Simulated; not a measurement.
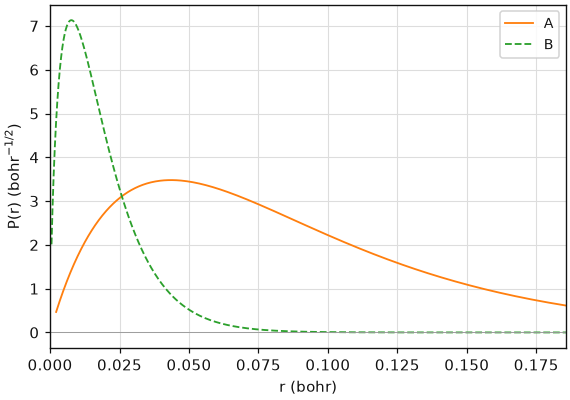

Two nuclei with the same 7 electrons, [He] 2s2 2p3 (2p1/2: 2, 2p3/2: 1), were computed: Am⁸⁸⁺; V¹⁶⁺. The calculation used the in-house radial solver at this level: Dirac Kohn-Sham, LDA (Slater exchange, Perdew-Wang correlation), spin-unpolarised, spherical densities, finite nucleus.

The plot shows P(r) = r R(r) of the 1s orbital in both runs (large components where relativistic).

Assign A and B.

A is V¹⁶⁺ (⟨r⟩ = 0.0663 bohr, eigenvalue −6071 eV); B is Am⁸⁸⁺ (⟨r⟩ = 0.0130 bohr, eigenvalue −136.0 keV). The larger nuclear charge pulls the orbital in.

Time and hardware: of two timed runs behind this, the shorter took 0.04 s of wall time and the longer 0.05 s, on one thread (processor not recorded).
